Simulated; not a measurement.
**Run report: CH3FGaI, molecular dynamics (part 2 of 2)**

Continued. System: CH3FGaI, SMILES F[CH2][GaH][I]. Method: RKS revPBE-d4/def2-SVP. The geometry comes from this level: PBE0-D4/def2-TZVP.

Geometry of the input (Å):
```
F  1.2006  1.1969  1.1238
C  0.0418  0.4985  0.8170
Ga 0.1949  -0.4517  -0.9174
I  -1.8712  -1.7225  -1.5175
H  -0.7954  1.2038  0.7870
H  -0.1600  -0.2168  1.6213
H  1.3893  -0.5082  -1.9142
```

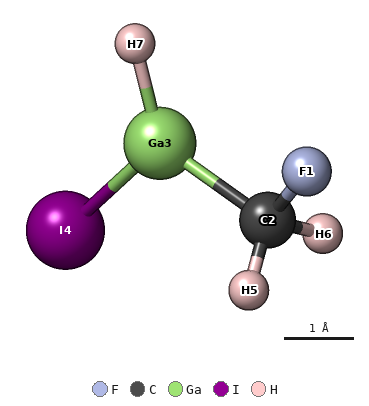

**Figure 1.** The geometry at step 20 of the log (ball-and-stick view, seen at a tilt; atoms are numbered from 1 in the order of the input).

**Trajectory as extended XYZ, continued**
```
7
Properties=species:S:1:pos:R:3:forces:R:3 step=9 time_fs=4.5 energy=-64269.16749 temperature=671.6
F     1.1792    1.2437    1.0928    0.3788   0.1670   0.0448
C     0.0342    0.4925    0.8540    0.0300   0.1982   0.0509
Ga    0.2120   -0.4577   -0.9105    0.6477   0.1131  -0.3838
I    -1.8794   -1.7269   -1.5257   -0.0494  -0.0853  -0.0903
H    -0.8401    1.1766    0.8892   -0.2107  -0.0132  -0.2413
H    -0.1115   -0.2129    1.6950   -0.0226  -0.3396   0.0678
H     1.5296   -0.4442   -1.9161   -0.7738  -0.0403   0.5519
7
Properties=species:S:1:pos:R:3:forces:R:3 step=10 time_fs=5.0 energy=-64269.15761 temperature=660.2
F     1.1768    1.2492    1.0894    0.2951   0.1079   0.0583
C     0.0332    0.4919    0.8572   -0.3219   0.0071   0.5636
Ga    0.2140   -0.4583   -0.9098    0.6418   0.1238  -0.3796
I    -1.8803   -1.7273   -1.5269   -0.0229  -0.0728  -0.0853
H    -0.8554    1.1802    0.9000    0.1212  -0.2712  -0.2515
H    -0.1141   -0.2305    1.7173    0.0969   0.1532  -0.4827
H     1.5372   -0.4377   -1.9155   -0.8102  -0.0481   0.5773
7
Properties=species:S:1:pos:R:3:forces:R:3 step=11 time_fs=5.5 energy=-64269.12690 temperature=642.4
F     1.1745    1.2547    1.0860    0.2159   0.0462   0.0773
C     0.0325    0.4911    0.8609   -0.6335  -0.1263   0.9699
Ga    0.2159   -0.4587   -0.9092    0.6258   0.1329  -0.3594
I    -1.8810   -1.7277   -1.5280    0.0025  -0.0601  -0.0809
H    -0.8699    1.1828    0.9117    0.4163  -0.4920  -0.2700
H    -0.1178   -0.2471    1.7392    0.2075   0.5541  -0.9274
H     1.5443   -0.4320   -1.9128   -0.8345  -0.0548   0.5906
7
Properties=species:S:1:pos:R:3:forces:R:3 step=12 time_fs=6.0 energy=-64269.08259 temperature=611.9
F     1.1721    1.2599    1.0829    0.1412  -0.0113   0.0953
C     0.0319    0.4900    0.8647   -0.8992  -0.2128   1.2930
Ga    0.2182   -0.4590   -0.9086    0.5928   0.1392  -0.3251
I    -1.8815   -1.7280   -1.5292    0.0283  -0.0469  -0.0762
H    -0.8840    1.1844    0.9242    0.6787  -0.6798  -0.2947
H    -0.1210   -0.2623    1.7605    0.3004   0.8717  -1.2832
H     1.5499   -0.4271   -1.9084   -0.8421  -0.0600   0.5907
7
Properties=species:S:1:pos:R:3:forces:R:3 step=13 time_fs=6.5 energy=-64269.03527 temperature=514.7
F     1.1699    1.2649    1.0802    0.0583  -0.0680   0.1092
C     0.0306    0.4889    0.8686   -1.0800  -0.2680   1.5185
Ga    0.2205   -0.4594   -0.9081    0.5482   0.1464  -0.2784
I    -1.8819   -1.7284   -1.5305    0.0530  -0.0342  -0.0719
H    -0.8972    1.1849    0.9344    0.8904  -0.8230  -0.3100
H    -0.1229   -0.2757    1.7793    0.3650   1.1122  -1.5466
H     1.5540   -0.4220   -1.9028   -0.8350  -0.0654   0.5791
7
Properties=species:S:1:pos:R:3:forces:R:3 step=14 time_fs=7.0 energy=-64268.99701 temperature=473.9
F     1.1674    1.2698    1.0777   -0.0166  -0.1239   0.1238
C     0.0288    0.4877    0.8729   -1.1737  -0.2957   1.6369
Ga    0.2228   -0.4597   -0.9077    0.4919   0.1550  -0.2169
I    -1.8821   -1.7288   -1.5316    0.0761  -0.0226  -0.0686
H    -0.9072    1.1846    0.9422    1.0287  -0.9189  -0.3150
H    -0.1237   -0.2865    1.7942    0.4064   1.2767  -1.7145
H     1.5566   -0.4168   -1.8956   -0.8127  -0.0706   0.5543
7
Properties=species:S:1:pos:R:3:forces:R:3 step=15 time_fs=7.5 energy=-64268.97512 temperature=443.4
F     1.1649    1.2746    1.0749   -0.0738  -0.1710   0.1402
C     0.0265    0.4866    0.8776   -1.1842  -0.3278   1.6788
Ga    0.2251   -0.4598   -0.9072    0.4138   0.1641  -0.1389
I    -1.8823   -1.7292   -1.5327    0.0983  -0.0116  -0.0658
H    -0.9133    1.1827    0.9497    1.0813  -0.9564  -0.3174
H    -0.1235   -0.2940    1.8055    0.4328   1.3779  -1.8103
H     1.5568   -0.4113   -1.8868   -0.7682  -0.0752   0.5134
7
Properties=species:S:1:pos:R:3:forces:R:3 step=16 time_fs=8.0 energy=-64268.97163 temperature=464.1
F     1.1622    1.2793    1.0717   -0.1200  -0.2056   0.1536
C     0.0240    0.4856    0.8822   -1.1070  -0.3876   1.6720
Ga    0.2273   -0.4597   -0.9066    0.3130   0.1736  -0.0445
I    -1.8825   -1.7295   -1.5337    0.1194  -0.0016  -0.0634
H    -0.9159    1.1776    0.9567    1.0501  -0.9268  -0.3161
H    -0.1213   -0.2980    1.8141    0.4438   1.4276  -1.8569
H     1.5542   -0.4051   -1.8768   -0.6993  -0.0796   0.4553
7
Properties=species:S:1:pos:R:3:forces:R:3 step=17 time_fs=8.5 energy=-64268.98223 temperature=457.0
F     1.1594    1.2842    1.0684   -0.1545  -0.2321   0.1624
C     0.0212    0.4849    0.8868   -0.9627  -0.4527   1.6288
Ga    0.2297   -0.4596   -0.9060    0.1964   0.1815   0.0593
I    -1.8826   -1.7298   -1.5347    0.1401   0.0081  -0.0612
H    -0.9155    1.1713    0.9632    0.9554  -0.8554  -0.3129
H    -0.1171   -0.2985    1.8201    0.4396   1.4331  -1.8624
H     1.5503   -0.3991   -1.8661   -0.6142  -0.0826   0.3860
7
Properties=species:S:1:pos:R:3:forces:R:3 step=18 time_fs=9.0 energy=-64269.00510 temperature=487.4
F     1.1566    1.2890    1.0652   -0.1758  -0.2498   0.1684
C     0.0182    0.4843    0.8914   -0.7535  -0.5261   1.5385
Ga    0.2320   -0.4594   -0.9052    0.0696   0.1876   0.1688
I    -1.8827   -1.7300   -1.5358    0.1606   0.0178  -0.0592
H    -0.9124    1.1642    0.9691    0.7975  -0.7453  -0.3034
H    -0.1107   -0.2966    1.8226    0.4191   1.3998  -1.8209
H     1.5461   -0.3940   -1.8541   -0.5176  -0.0840   0.3078
7
Properties=species:S:1:pos:R:3:forces:R:3 step=19 time_fs=9.5 energy=-64269.03911 temperature=510.6
F     1.1536    1.2937    1.0622   -0.1927  -0.2570   0.1721
C     0.0152    0.4837    0.8961   -0.4711  -0.6191   1.3853
Ga    0.2341   -0.4591   -0.9041   -0.0711   0.1939   0.2860
I    -1.8829   -1.7301   -1.5368    0.1795   0.0263  -0.0575
H    -0.9078    1.1543    0.9740    0.5767  -0.5834  -0.2830
H    -0.1013   -0.2934    1.8205    0.3815   1.3240  -1.7194
H     1.5407   -0.3888   -1.8411   -0.4028  -0.0847   0.2165
7
Properties=species:S:1:pos:R:3:forces:R:3 step=20 time_fs=10.0 energy=-64269.07902 temperature=540.5
F     1.1504    1.2983    1.0591   -0.2057  -0.2577   0.1736
C     0.0120    0.4828    0.9011   -0.1081  -0.7058   1.1507
Ga    0.2360   -0.4588   -0.9032   -0.2160   0.2021   0.4051
I    -1.8829   -1.7301   -1.5378    0.1949   0.0325  -0.0568
H    -0.9018    1.1424    0.9788    0.2869  -0.3727  -0.2565
H    -0.0892   -0.2883    1.8134    0.3292   1.1854  -1.5382
H     1.5346   -0.3838   -1.8290   -0.2811  -0.0838   0.1221
7
Properties=species:S:1:pos:R:3:forces:R:3 step=21 time_fs=10.5 energy=-64269.11389 temperature=557.8
F     1.1472    1.3029    1.0561   -0.2083  -0.2553   0.1743
C     0.0089    0.4817    0.9062    0.3307  -0.7769   0.8374
Ga    0.2381   -0.4585   -0.9024   -0.3527   0.2126   0.5171
I    -1.8829   -1.7301   -1.5387    0.2085   0.0374  -0.0568
H    -0.8935    1.1297    0.9857   -0.0849  -0.1105  -0.2327
H    -0.0763   -0.2809    1.8031    0.2765   0.9743  -1.2771
H     1.5296   -0.3799   -1.8186   -0.1697  -0.0817   0.0378
7
Properties=species:S:1:pos:R:3:forces:R:3 step=22 time_fs=11.0 energy=-64269.13575 temperature=584.8
F     1.1438    1.3075    1.0534   -0.1939  -0.2475   0.1734
C     0.0061    0.4805    0.9116    0.8177  -0.8073   0.4363
Ga    0.2402   -0.4584   -0.9018   -0.4896   0.2238   0.6268
I    -1.8828   -1.7301   -1.5394    0.2224   0.0423  -0.0568
H    -0.8834    1.1176    0.9929   -0.5198   0.1840  -0.2056
H    -0.0627   -0.2713    1.7905    0.2226   0.6837  -0.9294
H     1.5248   -0.3752   -1.8093   -0.0594  -0.0791  -0.0446
7
Properties=species:S:1:pos:R:3:forces:R:3 step=23 time_fs=11.5 energy=-64269.13973 temperature=514.3
F     1.1402    1.3118    1.0509   -0.1608  -0.2281   0.1718
C     0.0042    0.4791    0.9171    1.2783  -0.7566  -0.0461
Ga    0.2421   -0.4581   -0.9009   -0.6309   0.2290   0.7367
I    -1.8828   -1.7301   -1.5401    0.2359   0.0477  -0.0562
H    -0.8736    1.1069    0.9987   -0.9519   0.4705  -0.1766
H    -0.0491   -0.2592    1.7779    0.1719   0.3120  -0.4989
H     1.5189   -0.3705   -1.8008    0.0574  -0.0745  -0.1307
7
Properties=species:S:1:pos:R:3:forces:R:3 step=24 time_fs=12.0 energy=-64269.12509 temperature=496.5
F     1.1365    1.3159    1.0481   -0.1171  -0.1993   0.1721
C     0.0029    0.4779    0.9225    1.6501  -0.6020  -0.5896
Ga    0.2438   -0.4577   -0.8998   -0.7679   0.2290   0.8424
I    -1.8829   -1.7301   -1.5408    0.2486   0.0533  -0.0556
H    -0.8662    1.0980    1.0043   -1.3187   0.7113  -0.1538
H    -0.0367   -0.2456    1.7659    0.1338  -0.1240  -0.0011
H     1.5135   -0.3666   -1.7925    0.1711  -0.0683  -0.2145
7
Properties=species:S:1:pos:R:3:forces:R:3 step=25 time_fs=12.5 energy=-64269.09166 temperature=512.6
F     1.1325    1.3199    1.0450   -0.0607  -0.1637   0.1744
C     0.0017    0.4771    0.9278    1.9638  -0.3595  -1.2085
Ga    0.2455   -0.4574   -0.8988   -0.8854   0.2301   0.9327
I    -1.8829   -1.7300   -1.5415    0.2615   0.0586  -0.0558
H    -0.8597    1.0911    1.0095   -1.6469   0.9149  -0.1283
H    -0.0240   -0.2329    1.7529    0.1023  -0.6168   0.5710
H     1.5108   -0.3620   -1.7836    0.2653  -0.0635  -0.2855
7
Properties=species:S:1:pos:R:3:forces:R:3 step=26 time_fs=13.0 energy=-64269.04405 temperature=499.7
F     1.1280    1.3237    1.0420    0.0140  -0.1128   0.1782
C     0.0009    0.4767    0.9330    2.2002  -0.0753  -1.8454
Ga    0.2472   -0.4570   -0.8978   -0.9854   0.2309   1.0063
I    -1.8829   -1.7299   -1.5424    0.2753   0.0641  -0.0561
H    -0.8546    1.0858    1.0140   -1.9239   1.0720  -0.0967
H    -0.0099   -0.2228    1.7399    0.0774  -1.1188   1.1586
H     1.5104   -0.3570   -1.7745    0.3424  -0.0602  -0.3450
7
Properties=species:S:1:pos:R:3:forces:R:3 step=27 time_fs=13.5 energy=-64268.99605 temperature=440.0
F     1.1233    1.3274    1.0394    0.0947  -0.0502   0.1817
C     0.0011    0.4765    0.9378    2.2907   0.2479  -2.4228
Ga    0.2491   -0.4564   -0.8967   -1.0746   0.2266   1.0695
I    -1.8828   -1.7299   -1.5432    0.2902   0.0711  -0.0558
H    -0.8527    1.0818    1.0163   -2.0716   1.1321  -0.0626
H     0.0055   -0.2159    1.7285    0.0584  -1.5706   1.6901
H     1.5114   -0.3530   -1.7647    0.4122  -0.0570  -0.4001
7
Properties=species:S:1:pos:R:3:forces:R:3 step=28 time_fs=14.0 energy=-64268.96573 temperature=398.4
F     1.1188    1.3311    1.0371    0.1694   0.0099   0.1840
C     0.0020    0.4762    0.9421    2.1908   0.5743  -2.8277
Ga    0.2509   -0.4558   -0.8958   -1.1406   0.2183   1.1143
I    -1.8828   -1.7300   -1.5438    0.3062   0.0794  -0.0554
H    -0.8546    1.0805    1.0165   -2.0309   1.0528  -0.0317
H     0.0215   -0.2135    1.7204    0.0418  -1.8793   2.0601
H     1.5148   -0.3493   -1.7544    0.4633  -0.0553  -0.4436
7
Properties=species:S:1:pos:R:3:forces:R:3 step=29 time_fs=14.5 energy=-64268.96569 temperature=388.3
F     1.1145    1.3349    1.0349    0.2361   0.0732   0.1828
C     0.0035    0.4761    0.9455    1.9003   0.8298  -2.9778
Ga    0.2526   -0.4551   -0.8950   -1.1748   0.2081   1.1341
I    -1.8827   -1.7302   -1.5443    0.3214   0.0877  -0.0548
H    -0.8614    1.0815    1.0158   -1.7855   0.8311  -0.0051
H     0.0387   -0.2154    1.7169    0.0161  -1.9743   2.1884
H     1.5202   -0.3464   -1.7448    0.4864  -0.0556  -0.4676
7
Properties=species:S:1:pos:R:3:forces:R:3 step=30 time_fs=15.0 energy=-64268.99079 temperature=411.6
F     1.1103    1.3387    1.0327    0.2909   0.1382   0.1789
C     0.0053    0.4762    0.9481    1.4785   0.9765  -2.8862
Ga    0.2541   -0.4545   -0.8941   -1.1895   0.1978   1.1367
I    -1.8827   -1.7303   -1.5449    0.3356   0.0956  -0.0536
H    -0.8730    1.0843    1.0148   -1.3814   0.5091   0.0181
H     0.0565   -0.2210    1.7177   -0.0267  -1.8600   2.0849
H     1.5262   -0.3442   -1.7365    0.4926  -0.0572  -0.4789
```

**Results in brief**

| quantity | value |
| --- | --- |
| outcome | finished |
| mean temperature over the second half | 482 K |
| trajectory | 30 steps, 15 fs |
| ensemble | nvt_langevin |
| temperature in the input | 700 K |
| time step | 0.5 fs |
| potential energy (last step) | −64268.9908 eV |
| mean-field energy (last step) | −64268.6151 eV |
| dispersion energy (last step) | −0.3758 eV |
| SCF solution under orbital rotations (last step) | stable |
| largest force (length of the vector) (last step) | 3.387 eV/Å |
| dipole moment (last step) | 0.73 D |
| wall time | 30 s (CPU time 1.8 min) |
| peak memory | 0.39 GiB |

So short a trajectory is not equilibrated. The logged temperature at the start can lie below the typed one, since it is counted over all degrees of freedom. The mean temperature stays far from the 700 K of the thermostat over the second half: the run isn't equilibrated.

Hardware: 4 threads of Arm Neoverse V1. The host was shared, and the program was a development build.
